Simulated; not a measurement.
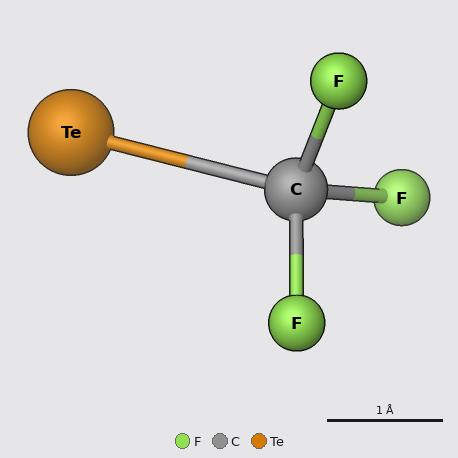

Starting geometry of the run.

Input:

```yaml
crystal:
  periodic: [false, false, false]
  atoms:
    - {symbol: F, position_ang: [-0.203275, -0.070174, 1.372800]}
    - {symbol: C, position_ang: [0.048100, -0.135595, 0.066373]}
    - {symbol: F, position_ang: [-0.512854, -1.254768, -0.388633]}
    - {symbol: F, position_ang: [1.369485, -0.242053, -0.094045]}
    - {symbol: Te, position_ang: [-0.651556, 1.628890, -0.997895]}
basis:
  gaussian: {orbitals: def2-SVP}
magnetization: {spin_polarized: true, initial_magnetization: 1}
hamiltonian: {xc: {name: r2SCAN}}
md: {timestep: 2 fs, n_steps: 20, ensemble: nve, temperature: 1000, initial_velocities: maxwell_boltzmann, seed: 102}
```

It was started with:

```sh
dft run in.yaml --threads 4 --pin off --events-out ev --progress --plain --max-ram 10444MiB
```

What the program printed (its end):

```
mean field -16471.30837853 eV, -605.3094182570 hartree, gradient 5.9e-7 eV, S^2 0.753840; 4 other end points of the search recorded, 0 dependent functions left out
the calculation of the forces begins
reference -16471.30838515 eV, -605.3094185004 hartree; 29, 28 occupied and 53, 54 virtual orbitals, 922 factors
md step    20: t =    40.00 fs  T =   439.4 K  F+E_penalty+E_count = -16471.30837853 eV  E_kin = 0.170376 eV  conserved = -16471.13800254 eV  (92 SCF iters)
Total energy: -16471.30838515 eV, -605.3094185004 hartree
Atom 0 at    -0.275217     0.080760     1.231545 Å, force    -0.274463     0.119529     2.482268 eV/Å
Atom 1 at     0.064592    -0.127052     0.004726 Å, force    -0.161989    -2.148144    -1.795691 eV/Å
Atom 2 at    -0.432390    -1.357901    -0.352694 Å, force    -0.625140     0.956449    -0.117626 eV/Å
Atom 3 at     1.358153    -0.323155    -0.111584 Å, force     1.368387     0.591336     0.201266 eV/Å
Atom 4 at    -0.652690     1.633044    -0.973800 Å, force    -0.306795     0.480830    -0.770216 eV/Å
Dipole moment:    -0.068372     0.284822    -0.084226 e Å
```

The run converged.

Run time: the run behind this (5 atoms in its input) took 46 s of wall time on 4 threads of AMD EPYC 9R45. The host was shared, and the program was a development build.
